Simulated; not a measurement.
# GaAs4: a trial structure relaxed, part 2 of 3

Where does this trial cell of GaAs4 go when cell and atoms are let free?

DFT PBE, scalar-relativistic, plane waves, PAW. Earlier steps stand in the parts before.

**3. A loose first relaxation**

File input.yaml:

```yaml
crystal:
  lattice:
    - [-2.37862302, 2.37862302, 5.93456383]
    - [2.37862302, -2.37862302, 5.93456383]
    - [2.37862302, 2.37862302, -5.93456383]
  atoms:
    - { symbol: Ga, position: [0.0, 0.0, 0.0] }
    - { symbol: As, position: [0.75, 0.25, 0.5] }
    - { symbol: As, position: [0.25, 0.75, 0.5] }
    - { symbol: As, position: [0.39571801, 0.39571801, 0.0] }
    - { symbol: As, position: [0.60428199, 0.60428199, 0.0] }
basis:
  ecutwfc: 420
kpoints:
  mp_grid: { grid: [6, 6, 6] }
hamiltonian:
  xc: pbe
scf:
  occupations: { method: gaussian, width: 0.1 }
  lower_state_search: "off"
output:
  forces: true
  stress: true
  eigenvalues: true
relax:
  adjacent_minimum: "off"
  f_tol: 0.04
  max_steps: 70
  cell: { stress_tol: 0.4 }
```

The run is started by

```bash
dft run input.yaml --threads 1 --pin off --max-ram 2560MiB --backend cpu --events-out ev --progress --plain --runs-dir out
```

What it wrote:

```text
Warning: RAYON_NUM_THREADS=1 ignored (pool sized by the plan → 1); use --threads N
basis.fft_grid_basis auto: the FFT boxes are laid along the combinations [[1, 0, 1], [0, 1, 1], [0, 0, 1]] of the cell's own vectors, 4.757, 4.757 and 6.822 Å long. The dense box has 32×32×48 points. Along the cell's own vectors, as sized, it would have 48×48×48, 2.25 times as many. Of the 16 symmetry operations that the crystal satisfies within crystal.symmetry.tolerance (time reversal apart; of a slab, those that keep its plane) the dense box along the cell's own vectors carries 16, and the one as laid loses 12 of those. basis.fft_grid_basis: typed keeps the cell's own vectors: state it where this run's energies or levels are differenced outside the engine with another run's, or held beside a run that keeps those vectors.
Engine: dft, x86_64-unknown-linux-gnu
Pseudopotentials: kind: paw
Pseudopotential: Ga, paw, valence charge 13, recommended cutoff 420 eV (normal), Ga.paw
Pseudopotential: As, paw, valence charge 15, recommended cutoff 420 eV (normal), As.paw
Functional definition: PBE
  parameter kappa = 0.804
  parameter beta = 0.06672455060314922
  exchange = pbe_x(kappa = kappa, mu = beta*pi^2/3)
  correlation = pbe_c(beta = beta)
Crystal: 5 atoms, lattice volume = 134.307 Å³
Basis set: ecut = 420 eV, 2619 PW (Γ), FFT grids on a1+a3, a2+a3, a3, exchange–correlation on 64×64×96 points (8 copies of the dense FFT grid, shifted against one another)
Bands: 44, of which v1, the nominal top of the filled ones, is band 37 counted from 1 (36 counted from 0)
Symmetry: 16 space group operations
Space group: I4/mmm (ITA 139), of the structure as read, at distance tolerance 5.1e-5 Å
k-points: 30 of 216
Non-local potential: Ga, projectors of the file, l = 0: 2, l = 1: 2, l = 2: 3, l = 3: 1
Non-local potential: As, projectors of the file, l = 0: 2, l = 1: 2, l = 2: 3, l = 3: 1
PAW form: soft (Blöchl's): semilocal exchange-correlation on the pseudo side does not see the compensation charge
PAW one-centre angular grid: Ga, 590 points (default); XC on 64 Gauss nodes
PAW one-centre angular grid: As, 590 points (default); XC on 64 Gauss nodes
Initial density: superposition of atomic densities (neutral atoms: chi_scale 0, normalization atom), corrected by the library's trained network
Initial wavefunctions: pseudopotential atomic-orbital guess
Functional: x = pbe(κ = 0.804, μ = 0.2195149727645171), c = pbe(β = 0.06672455060314922)
SCF iter   1: F=—  HF=-23204.939054 eV  |F-HF|=—  |Δ(HF+E_count)|=         —  Δρ=2.35e-3  dr2=1.86e-2  ethr=1.77e-3  ⟨swp⟩=6.5  Hψ=4808  notcnv=0
preconditioner: auto → LDOS  [metal: Δε(μ)=0.011 eV  Ē_g=10.459 eV  σ=0.100 eV  W_gap=0.06  n_scr=32 (ndim 8)  ℏωp=18.4 eV  f_vac=0.010  D(μ)=3.64/eV (n_scr^D=32)  β→1.0]
SCF iter   2: F=—  HF=-23204.935712 eV  |F-HF|=—  |Δ(HF+E_count)|=   3.34e-3  Δρ=6.98e-4  dr2=6.38e-4  ethr=2.54e-5  ⟨swp⟩=2.0  Hψ=1678  notcnv=0
preconditioner: auto → Kerker (q_TF=auto, 2.465 Å⁻¹)  [metal: Δε(μ)=0.016 eV  Ē_g=10.457 eV  σ=0.100 eV  W_gap=0.09  n_scr=32 (ndim 8)  ℏωp=18.4 eV  f_vac=0.009  D(μ)=3.75/eV (n_scr^D=32)  β→0.5]
SCF iter   3: F=—  HF=-23204.935705 eV  |F-HF|=—  |Δ(HF+E_count)|=   7.34e-6  Δρ=2.85e-4  dr2=1.39e-4  ethr=8.73e-7  ⟨swp⟩=2.0  Hψ=1755  notcnv=0
SCF iter   4: F=—  HF=-23204.935750 eV  |F-HF|=—  |Δ(HF+E_count)|=   4.53e-5  Δρ=2.04e-4  dr2=6.01e-5  ethr=1.91e-7  ⟨swp⟩=2.0  Hψ=1749  notcnv=0
SCF iter   5: F=—  HF=-23204.935714 eV  |F-HF|=—  |Δ(HF+E_count)|=   3.64e-5  Δρ=5.67e-5  dr2=1.12e-5  ethr=8.23e-8  ⟨swp⟩=2.0  Hψ=1719  notcnv=0
SCF iter   6: F=—  HF=-23204.935714 eV  |F-HF|=—  |Δ(HF+E_count)|=   2.93e-7  Δρ=1.58e-5  dr2=1.01e-6  ethr=1.53e-8  ⟨swp⟩=2.0  Hψ=1704  notcnv=0
SCF iter   7: F=—  HF=-23204.935715 eV  |F-HF|=—  |Δ(HF+E_count)|=   2.18e-7  Δρ=7.86e-6  dr2=1.64e-7  ethr=1.38e-9  ⟨swp⟩=2.0  Hψ=2367  notcnv=0
SCF iter   8: F=-23204.935715 eV  HF=-23204.935715 eV  |F-HF|=1.88e-9  |Δ(HF+E_count)|=   9.64e-9  Δρ=4.10e-6  dr2=4.60e-8  ethr=1.37e-10  ⟨swp⟩=7.8  Hψ=5410  notcnv=0
SCF 1 converged in 8 iterations: F = -23204.935715 eV  dr2 = 4.60e-8
relax step   1: F+E_penalty+E_count = -23204.93571458 eV  Δ(F+E_penalty+E_count) = +0.000e0 eV  max|allowed force component| = 1.588e0 eV/Å  Δτ_max = 0.0000 Å  P = -5.091 GPa  Ω = 134.307 Å³  (8 SCF iters, dr2 threshold 1.00e-7 eV, accepted)
Crystal: 5 atoms, lattice volume = 116.988 Å³
Basis set: ecut = 420 eV, 2299 PW (Γ), FFT grids on a1+a3, a2+a3, a3, exchange–correlation on 64×64×96 points (8 copies of the dense FFT grid, shifted against one another)
Initial density: handed on by an earlier stage of this run
Initial wavefunctions: those handed on with the density
iter 1 solved again at ethr=5.03e-5 eV; its pass at ethr=3.10e-3 eV (dr2=3.67e-2 eV) is discarded
SCF iter   1: F=—  HF=-23205.576288 eV  |F-HF|=—  |Δ(HF+E_count)|=         —  Δρ=5.16e-3  dr2=3.59e-2  ethr=5.03e-5  ⟨swp⟩=1.1  Hψ=6047  notcnv=0
preconditioner: auto → Kerker (q_TF=auto, 2.522 Å⁻¹)  [metal: Δε(μ)=0.013 eV  Ē_g=11.036 eV  σ=0.100 eV  W_gap=0.07  n_scr=32 (ndim 8)  ℏωp=19.7 eV  f_vac=0.002  D(μ)=3.15/eV (n_scr^D=22)]
SCF iter   2: F=—  HF=-23205.572462 eV  |F-HF|=—  |Δ(HF+E_count)|=   3.83e-3  Δρ=3.09e-3  dr2=1.40e-2  ethr=4.91e-5  ⟨swp⟩=1.0  Hψ=1320  notcnv=0
SCF iter   3: F=—  HF=-23205.571046 eV  |F-HF|=—  |Δ(HF+E_count)|=   1.42e-3  Δρ=8.76e-4  dr2=1.53e-3  ethr=1.92e-5  ⟨swp⟩=2.0  Hψ=1796  notcnv=0
SCF iter   4: F=—  HF=-23205.570361 eV  |F-HF|=—  |Δ(HF+E_count)|=   6.86e-4  Δρ=3.90e-4  dr2=3.36e-4  ethr=2.10e-6  ⟨swp⟩=2.0  Hψ=2370  notcnv=0
SCF iter   5: F=—  HF=-23205.570320 eV  |F-HF|=—  |Δ(HF+E_count)|=   4.07e-5  Δρ=1.16e-4  dr2=3.21e-5  ethr=4.61e-7  ⟨swp⟩=2.0  Hψ=1804  notcnv=0
SCF iter   6: F=—  HF=-23205.570307 eV  |F-HF|=—  |Δ(HF+E_count)|=   1.28e-5  Δρ=7.15e-5  dr2=6.42e-6  ethr=4.39e-8  ⟨swp⟩=2.0  Hψ=2345  notcnv=0
SCF iter   7: F=—  HF=-23205.570308 eV  |F-HF|=—  |Δ(HF+E_count)|=   5.29e-7  Δρ=2.04e-5  dr2=1.08e-6  ethr=8.79e-9  ⟨swp⟩=2.0  Hψ=1832  notcnv=0
SCF iter   8: F=-23205.570308 eV  HF=-23205.570308 eV  |F-HF|=1.28e-7  |Δ(HF+E_count)|=   1.33e-7  Δρ=7.22e-6  dr2=1.34e-7  ethr=6.85e-10  ⟨swp⟩=5.1  Hψ=5361  notcnv=0
SCF 2 converged in 8 iterations: F = -23205.570308 eV  dr2 = 1.34e-7
relax step   2: F+E_penalty+E_count = -23205.57030763 eV  Δ(F+E_penalty+E_count) = -6.346e-1 eV  max|allowed force component| = 9.193e-1 eV/Å  Δτ_max = 0.1284 Å  P = +0.317 GPa  Ω = 116.988 Å³  energy of the carried Pulay correction = +2.195e-3 eV  (8 SCF iters, dr2 threshold 5.00e-7 eV, accepted)
Crystal: 5 atoms, lattice volume = 116.871 Å³
Basis set: ecut = 420 eV, 2291 PW (Γ), FFT grids on a1+a3, a2+a3, a3, exchange–correlation on 64×64×96 points (8 copies of the dense FFT grid, shifted against one another)
iter 1 solved again at ethr=6.76e-5 eV; its pass at ethr=3.10e-3 eV (dr2=4.93e-2 eV) is discarded
SCF iter   1: F=—  HF=-23205.766876 eV  |F-HF|=—  |Δ(HF+E_count)|=         —  Δρ=5.40e-3  dr2=5.25e-2  ethr=6.76e-5  ⟨swp⟩=1.0  Hψ=5965  notcnv=0
preconditioner: auto → Kerker (q_TF=auto, 2.522 Å⁻¹)  [metal: Δε(μ)=0.070 eV  Ē_g=11.100 eV  σ=0.100 eV  W_gap=0.38  n_scr=32 (ndim 8)  ℏωp=19.7 eV  f_vac=0.007  D(μ)=2.22/eV (n_scr^D=10)]
SCF iter   2: F=—  HF=-23205.760623 eV  |F-HF|=—  |Δ(HF+E_count)|=   6.25e-3  Δρ=3.16e-3  dr2=1.91e-2  ethr=6.76e-5  ⟨swp⟩=1.2  Hψ=1326  notcnv=0
SCF iter   3: F=—  HF=-23205.757801 eV  |F-HF|=—  |Δ(HF+E_count)|=   2.82e-3  Δρ=6.99e-4  dr2=1.69e-3  ethr=2.61e-5  ⟨swp⟩=2.8  Hψ=2379  notcnv=0
SCF iter   4: F=—  HF=-23205.757219 eV  |F-HF|=—  |Δ(HF+E_count)|=   5.82e-4  Δρ=3.60e-4  dr2=3.34e-4  ethr=2.31e-6  ⟨swp⟩=2.0  Hψ=2150  notcnv=0
SCF iter   5: F=—  HF=-23205.757154 eV  |F-HF|=—  |Δ(HF+E_count)|=   6.52e-5  Δρ=1.18e-4  dr2=2.30e-5  ethr=4.58e-7  ⟨swp⟩=2.0  Hψ=1819  notcnv=0
SCF iter   6: F=—  HF=-23205.757148 eV  |F-HF|=—  |Δ(HF+E_count)|=   5.93e-6  Δρ=7.15e-5  dr2=7.62e-6  ethr=3.15e-8  ⟨swp⟩=2.0  Hψ=2108  notcnv=0
SCF iter   7: F=—  HF=-23205.757148 eV  |F-HF|=—  |Δ(HF+E_count)|=   8.46e-8  Δρ=2.42e-5  dr2=1.36e-6  ethr=1.04e-8  ⟨swp⟩=2.0  Hψ=1792  notcnv=0
SCF iter   8: F=-23205.757148 eV  HF=-23205.757148 eV  |F-HF|=1.77e-7  |Δ(HF+E_count)|=   3.05e-7  Δρ=9.82e-6  dr2=2.49e-7  ethr=6.85e-10  ⟨swp⟩=5.9  Hψ=5657  notcnv=0
SCF 3 converged in 8 iterations: F = -23205.757148 eV  dr2 = 2.49e-7
relax step   3: F+E_penalty+E_count = -23205.75714820 eV  Δ(F+E_penalty+E_count) = -1.868e-1 eV  max|allowed force component| = 4.218e-1 eV/Å  Δτ_max = 0.1409 Å  P = +1.647 GPa  Ω = 116.871 Å³  energy of the carried Pulay correction = +2.211e-3 eV  (8 SCF iters, dr2 threshold 5.00e-7 eV, accepted)
[... 14 lines left out ...]
relax step   4: F+E_penalty+E_count = -23206.04892057 eV  Δ(F+E_penalty+E_count) = -2.918e-1 eV  max|allowed force component| = 4.143e-1 eV/Å  Δτ_max = 0.1954 Å  P = +0.090 GPa  Ω = 122.595 Å³  energy of the carried Pulay correction = +1.452e-3 eV  (8 SCF iters, dr2 threshold 5.00e-7 eV, accepted)
[... 11 lines left out ...]
relax step   5: F+E_penalty+E_count = -23206.23266495 eV  Δ(F+E_penalty+E_count) = -1.837e-1 eV  max|allowed force component| = 1.344e-1 eV/Å  Δτ_max = 0.1814 Å  P = -0.412 GPa  Ω = 123.267 Å³  energy of the carried Pulay correction = +1.365e-3 eV  (6 SCF iters, dr2 threshold 5.00e-7 eV, accepted)
[... 11 lines left out ...]
relax step   6: F+E_penalty+E_count = -23206.28787640 eV  Δ(F+E_penalty+E_count) = -5.521e-2 eV  max|allowed force component| = 3.981e-1 eV/Å  Δτ_max = 0.0267 Å  P = +0.704 GPa  Ω = 118.005 Å³  energy of the carried Pulay correction = +2.058e-3 eV  (6 SCF iters, dr2 threshold 5.00e-7 eV, accepted)
[... 10 lines left out ...]
relax step   7: F+E_penalty+E_count = -23206.31201573 eV  Δ(F+E_penalty+E_count) = -2.414e-2 eV  max|allowed force component| = 2.029e-1 eV/Å  Δτ_max = 0.0504 Å  P = +0.547 GPa  Ω = 117.370 Å³  energy of the carried Pulay correction = +2.144e-3 eV  (5 SCF iters, dr2 threshold 5.00e-7 eV, accepted)
[... 9 lines left out ...]
relax step   8: F+E_penalty+E_count = -23206.32328548 eV  Δ(F+E_penalty+E_count) = -1.127e-2 eV  max|allowed force component| = 3.947e-2 eV/Å  Δτ_max = 0.0537 Å  P = +0.043 GPa  Ω = 117.050 Å³  energy of the carried Pulay correction = +2.187e-3 eV  (5 SCF iters, dr2 threshold 5.00e-7 eV, accepted)
Basis set: ecut = 420 eV, 2299 PW (Γ), FFT grids on a1+a3, a2+a3, a3, exchange–correlation on 72×72×80 points (8 copies of the dense FFT grid, shifted against one another)
Initial wavefunctions: pseudopotential atomic-orbital guess (no wavefunctions were taken with the density)
iter 1 solved again at ethr=3.40e-8 eV; its pass at ethr=3.10e-3 eV (dr2=2.48e-5 eV) is discarded
SCF iter   1: F=—  HF=-23206.319896 eV  |F-HF|=—  |Δ(HF+E_count)|=         —  Δρ=3.53e-4  dr2=6.02e-6  ethr=3.40e-8  ⟨swp⟩=2.6  Hψ=7580  notcnv=0
preconditioner: auto → LDOS  [metal: Δε(μ)=0.059 eV  Ē_g=11.284 eV  σ=0.100 eV  W_gap=0.31  n_scr=30 (ndim 8)  ℏωp=19.7 eV  f_vac=0.013  D(μ)=1.70/eV (n_scr^D=10)  β→1.0]
SCF iter   2: F=—  HF=-23206.322408 eV  |F-HF|=—  |Δ(HF+E_count)|=   2.51e-3  Δρ=3.66e-5  dr2=1.13e-6  ethr=8.25e-9  ⟨swp⟩=2.0  Hψ=2309  notcnv=0
SCF iter   3: F=—  HF=-23206.322406 eV  |F-HF|=—  |Δ(HF+E_count)|=   1.75e-6  Δρ=3.22e-5  dr2=7.31e-7  ethr=1.55e-9  ⟨swp⟩=2.1  Hψ=2419  notcnv=0
SCF iter   4: F=—  HF=-23206.322407 eV  |F-HF|=—  |Δ(HF+E_count)|=   4.73e-7  Δρ=9.81e-6  dr2=7.19e-8  ethr=1.00e-9  ⟨swp⟩=2.0  Hψ=1776  notcnv=0
SCF iter   5: F=—  HF=-23206.322407 eV  |F-HF|=—  |Δ(HF+E_count)|=   1.11e-8  Δρ=2.59e-6  dr2=6.66e-9  ethr=9.85e-11  ⟨swp⟩=2.0  Hψ=2412  notcnv=0
SCF iter   6: F=-23206.322407 eV  HF=-23206.322407 eV  |F-HF|=3.97e-10  |Δ(HF+E_count)|=   2.64e-9  Δρ=3.17e-7  dr2=8.61e-11  ethr=4.38e-12  ⟨swp⟩=4.0  Hψ=4734  notcnv=0
SCF 9 converged in 6 iterations: F = -23206.322407 eV  dr2 = 8.61e-11
relax step   9: F+E_penalty+E_count = -23206.32240683 eV  Δ(F+E_penalty+E_count) = +8.786e-4 eV  max|allowed force component| = 3.951e-2 eV/Å  Δτ_max = 0.0000 Å  P = +0.041 GPa  Ω = 117.050 Å³  stress off target by 8.41e-2 GPa  SCF on the basis re-selected at this cell (its energy is not comparable with the rows above)  (6 SCF iters)
basis re-selected at this cell: Δ(F+E_penalty+E_count) = +8.786e-4 eV, ΔP = -0.002 GPa vs the last step (what re-selecting the basis moved, of the pressure what is left beyond the Pulay correction that the steps carried, after the strain that the cell walked since its last selection, with what the two solves' SCF thresholds leave and, on support functions, any second-order correction that the steps lacked; it is no measure of the basis error at this ecutwfc). The dense FFT grid was sized anew with the basis: this SCF ran on 36×36×40 points, the steps before it on 32×32×48, so part of this shift can come from that change (see relax.cell in the input reference). This SCF's stress stands 8.41e-2 GPa from its target on what of the cell is left free (relax.cell.stress_tol is 4.00e-1 GPa) and its largest allowed force component is 3.95e-2 eV/Å (relax.f_tol is 4.00e-2 eV/Å): within both
SCF converged after 6 iterations
Free energy (F): -23206.322407 eV
Harris-Foulkes:  -23206.322407 eV  (|F-HF|=3.97e-10)
Internal energy: -23206.313887 eV  (E = F + TS)
E sigma→0 (E₀):  -23206.318147 eV
Entropy (-TS):   -0.008520 eV (-1.704 meV/atom)
Fermi energy:    8.970302 eV
--- Per-component energies (eV) ---
  E_band       = -1068.117072
  E_kinetic    = 520.521119
  E_local      = -9188.737012  (includes V_loc(G=0)·N_el)
  E_nonlocal   = -2263.252860
  E_hartree    = 4851.684501
  E_xc         = -385.006612
  E_vxc        = -372.820870  (∫ρ·V_xc dr)
  E_paw        = -9319.971557  (= ΣΔE_a)
  E_vpaw       = 532.803698  (= ΣTr[D̂ρ^β])
  E_aug_tail   = -0.000075  (compensation charges beyond the density's cutoff)
  E_ewald      = -7421.551392
  E_smearing   = -0.008520  (= −TS)
  E_closure    = 0.000000  (closes the sum)
  Σ components = -23206.322407   (vs F -23206.322407, Δ=0.00e0)
--- Forces (eV/Å), atoms counted from 1 ---
  atom   1  Ga    -0.00000000    -0.00000000    -0.00000000
  atom   2  As    -0.00000000     0.00000000     0.00000000
  atom   3  As     0.00000000     0.00000000    -0.00000000
  atom   4  As    -0.00000000     0.00000000    -0.03950858
  atom   5  As     0.00000000    -0.00000000     0.03950858
  max |Σ_I F_I| component: 6.31e-29 eV/Å
--- Stress (GPa, compression-positive) ---
        0.084143      -0.000000       0.000000
       -0.000000       0.084143      -0.000000
        0.000000       0.000000      -0.045801
  P = ⅓ Tr σ = 0.0408 GPa (0.408 kbar)
--- Band table (eV; the first three rows and the last of 30) ---
  k-point 0: bands = ["-27.1645", "-27.1522", "-27.1514", "-27.1463", "-27.1304", "-27.1301", "-27.1301", "-27.1237", "-27.1237", "-27.1082", "-26.9037", "-26.8990", "-26.8936", "-26.8856", "-26.8470", "-26.8470", "-26.8455", "-26.8455", "-26.8300", "-26.8249", "-6.0764", "-6.0750", "-6.0575", "-6.0560", "-6.0560", "-5.2203", "-1.2148", "-0.8351", "1.4185", "3.4116", "3.4116", "4.3268", "5.8141", "5.8930", "5.8930", "7.0385", "7.6351", "9.0957", "9.0957", "11.5889", "13.0875", "14.5440", "14.5440", "14.6122"]
  k-point 1: bands = ["-27.1626", "-27.1522", "-27.1511", "-27.1465", "-27.1313", "-27.1310", "-27.1309", "-27.1254", "-27.1244", "-27.1083", "-26.9016", "-26.8988", "-26.8947", "-26.8884", "-26.8465", "-26.8453", "-26.8450", "-26.8442", "-26.8289", "-26.8250", "-6.0756", "-6.0755", "-6.0573", "-6.0561", "-6.0553", "-4.9251", "-1.4794", "-1.3067", "0.7107", "3.7567", "4.2050", "4.4996", "5.2053", "5.5108", "6.6532", "7.5735", "7.6857", "10.0066", "10.3309", "10.4699", "12.9173", "13.8318", "13.9805", "14.3654"]
  k-point 2: bands = ["-27.1582", "-27.1538", "-27.1490", "-27.1470", "-27.1345", "-27.1326", "-27.1320", "-27.1285", "-27.1257", "-27.1086", "-26.8983", "-26.8975", "-26.8969", "-26.8934", "-26.8454", "-26.8448", "-26.8417", "-26.8415", "-26.8267", "-26.8253", "-6.0776", "-6.0736", "-6.0602", "-6.0560", "-6.0522", "-4.0563", "-1.9585", "-1.9194", "-0.8876", "3.4245", "4.7362", "4.8572", "5.3841", "6.9501", "8.3419", "8.3466", "8.8227", "8.9564", "10.7521", "11.5390", "11.8026", "12.4444", "13.0482", "13.3110"]
  k-point 29: bands = ["-27.1638", "-27.1520", "-27.1515", "-27.1469", "-27.1321", "-27.1308", "-27.1308", "-27.1231", "-27.1231", "-27.1063", "-26.9040", "-26.8990", "-26.8936", "-26.8856", "-26.8470", "-26.8470", "-26.8455", "-26.8455", "-26.8299", "-26.8250", "-6.0780", "-6.0749", "-6.0545", "-6.0545", "-6.0523", "-4.8388", "-2.3723", "-0.9071", "2.5530", "2.9633", "3.0251", "3.0251", "6.4326", "6.4326", "7.3443", "8.5696", "9.6257", "9.6643", "11.7230", "11.7230", "11.8832", "11.8832", "12.3511", "12.5259"]
--- Relaxed structure (8 steps of the walk, 8 accepted, 1 SCFs on fresh bases) ---
  F+E_penalty+E_count = -23206.32240683 eV   max|allowed force component| = 3.951e-2 eV/Å   (the final SCF, on the basis selected at the relaxed cell)
  cell:  # Å, volume = 117.0497 Å³
    - [-2.4839069477356204, 2.4839069477356204, 4.742851404756879]
    - [2.4839069477356204, -2.4839069477356204, 4.742851404756879]
    - [2.4839069477356204, 2.4839069477356204, -4.742851404756879]
  atoms:
    - { symbol: Ga, position: [8.769255124736643e-19, 8.769255124736645e-19, 1.905047426598023e-34] }
    - { symbol: As, position: [0.75, 0.25000000000000006, 0.5] }
    - { symbol: As, position: [0.25000000000000006, 0.75, 0.5] }
    - { symbol: As, position: [0.3478154982844355, 0.3478154982844355, 6.7399536639120685e-34] }
    - { symbol: As, position: [0.6521845017155647, 0.6521845017155647, 8.60487204955079e-34] }
```

It took 3.3 min on 1 thread of Intel Xeon at 2.50GHz (Skylake/Cascade Lake), shared host; peak memory 0.5 GiB.

Step by step:

| step | E - E(step 1) (eV/cell) | largest force component (eV/Å) | pressure (GPa) | volume (Å³) |
| --- | --- | --- | --- | --- |
| 1 | 0.0000 | 1.5883 | -5.09 | 134.31 |
| 2 | -0.6346 | 0.9193 | 0.32 | 116.99 |
| 3 | -0.8214 | 0.4218 | 1.65 | 116.87 |
| 4 | -1.1132 | 0.4143 | 0.09 | 122.60 |
| 5 | -1.2969 | 0.1344 | -0.41 | 123.27 |
| 6 | -1.3522 | 0.3981 | 0.70 | 118.00 |
| 7 | -1.3763 | 0.2029 | 0.55 | 117.37 |
| 8 | -1.3876 | 0.0395 | 0.04 | 117.05 |
| 9 | -1.3867 | 0.0395 | 0.04 | 117.05 |

Step 1 is the start. Step 9 repeats the geometry before it on a plane-wave basis chosen anew for that cell, so its energy need not be comparable with the rows above.

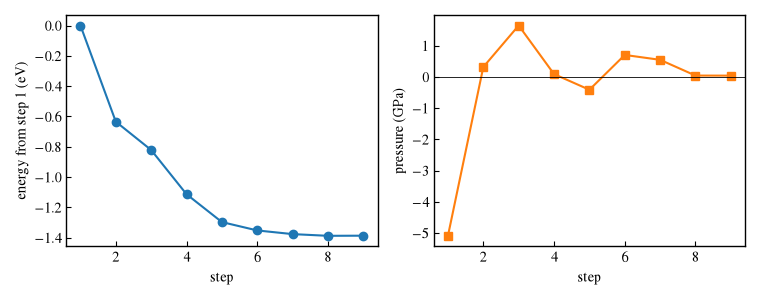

Energy and pressure along the relaxation.

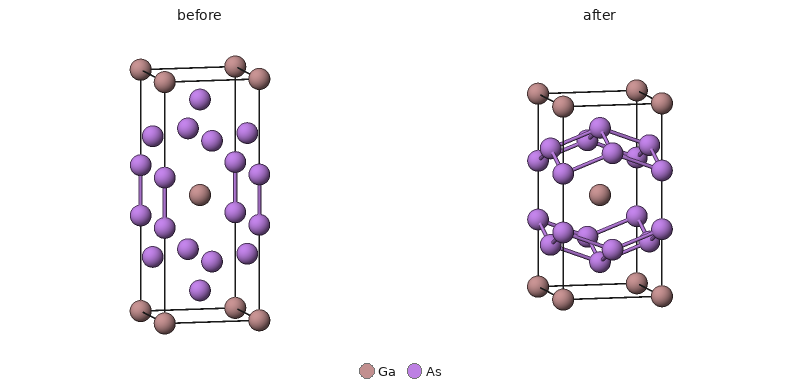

The structure before (left) and after (right) the relaxation, drawn at the same scale.

Lengths and angles in the start's conventional setting:

|  | before | after | change |
| --- | --- | --- | --- |
| a (Å) | 4.757 | 4.968 | +4.4 % |
| b (Å) | 4.757 | 4.968 | +4.4 % |
| c (Å) | 11.869 | 9.486 | -20.1 % |
| volume (Å³/atom) | 26.86 | 23.41 | -12.8 % |
| shortest distance (Å) | 2.475 | 2.652 | +7.1 % |
| space group (0.01 Å) | I4/mmm | I4/mmm | same |

Forces and stress were held to the start's 16 operations: a distortion of lower symmetry was not tested.

[end of part 2 of 3]
